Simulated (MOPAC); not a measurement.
**Run report: C$_{3}$H$_{6}$BrSi (charge −1), excited-state calculation**

- system: C$_{3}$H$_{6}$BrSi, charge −1, SMILES C=C(C)[SiH-]Br
- method: PM6-DH2, closed shell, dispersion DH2, COSMO solvent ethanol (MOPAC 23.2.5)

The geometry comes from this level: GFN2-xTB.

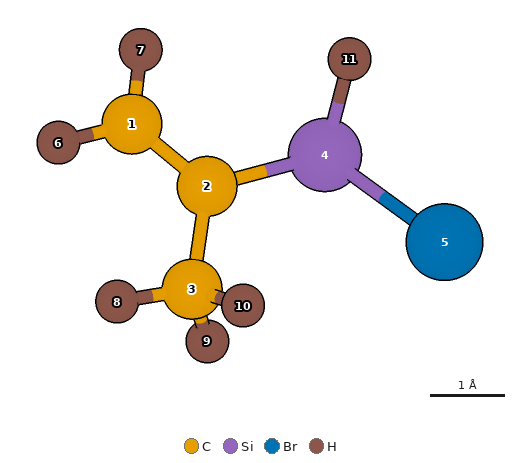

Fig. 1: The structure as given in the input (ball-and-stick view, seen at a tilt; atoms are numbered from 1 in the order of the input).

## The input (mol.mop)
```
PM6-DH2 EPS=24.9 ITRY=63 1SCF C.I.=(30,3) MECI ++
CHARGE=-1 SCFCRT=0.001 DAMP=1.0 AUX(PRECISION=6) T=10M THREADS=1
C3H6BrSi charge -1

C      0.488410 1    -0.139170 1     1.504320 1
C      0.167720 1     0.041880 1     0.226530 1
C     -1.180660 1     0.580730 1    -0.139380 1
Si     1.507320 1    -0.027520 1    -1.094300 1
Br     0.259370 1    -0.778910 1    -3.020510 1
H     -0.197470 1     0.050950 1     2.326530 1
H      1.464170 1    -0.508350 1     1.792360 1
H     -1.824490 1     0.714990 1     0.736180 1
H     -1.074380 1     1.543920 1    -0.643820 1
H     -1.681970 1    -0.092740 1    -0.837010 1
H      2.071970 1    -1.385780 1    -0.850900 1
```

Launch command:
```bash
mopac mol.mop
```

## The program's output
```
MOPAC v23.2.5
PM6-DH2 CALCULATION RESULTS

 *  PM6-DH2    - CORRECT DISPERSION AND HYDROGEN BOND TERMS USING PM6-DH2
 *
 *
 *
 *                 CHARGE ON SYSTEM = -1
 *
 *
 *
 *  C.I.=(N,M) - 3 DOUBLY FILLED LEVELS USED IN A C.I. INVOLVING 30 M.O.'S
 *  EPS=24.9   - USE COSMO IMPLICIT SOLVATION MODEL
 *  1SCF       - DO 1 SCF AND THEN STOP
 *  THREADS=1  - MULTI-THREADING NOT USED
 *  SCFCRT     - DEFAULT SCF CRITERION REPLACED BY   0.100E-02
 *  ITRY=      - DO A MAXIMUM OF    63 ITERATIONS FOR SCF
 *  DAMP=      - DAMP SCF OSCILLATIONS USING DAMP=  1.00
 *  AUX        - OUTPUT AUXILIARY INFORMATION
 *  MECI       - M.E.C.I. WORKING TO BE PRINTED
 *
 *      Maximum size of open space = 29 M.O.s
 *      Size requested: 30
 *

          Maximum size of open space = 29 M.O.s
 *
 *  Errors detected in keywords.  Job stopped here to avoid wasting time.
 *

 *                                                                            *
 *     Error and normal termination messages reported in this calculation     *
 *                                                                            *
 * Maximum size of open space = 29 M.O.s                                      *
 * JOB ENDED NORMALLY                                                         *
 *                                                                            *

 TOTAL JOB TIME:             0.00 SECONDS

 == MOPAC DONE ==
```

## What the run reported

```json
{"quantity": "outcome", "value": "refused by the program"}
{"quantity": "hardware", "value": "1 thread of Arm Neoverse N1, 16 GiB of memory available, shared host"}
```

## What went wrong

Some settings of this run were drawn to be unusual or wrong. The program refused the input: “Maximum size of open space = 29 M.O.s”
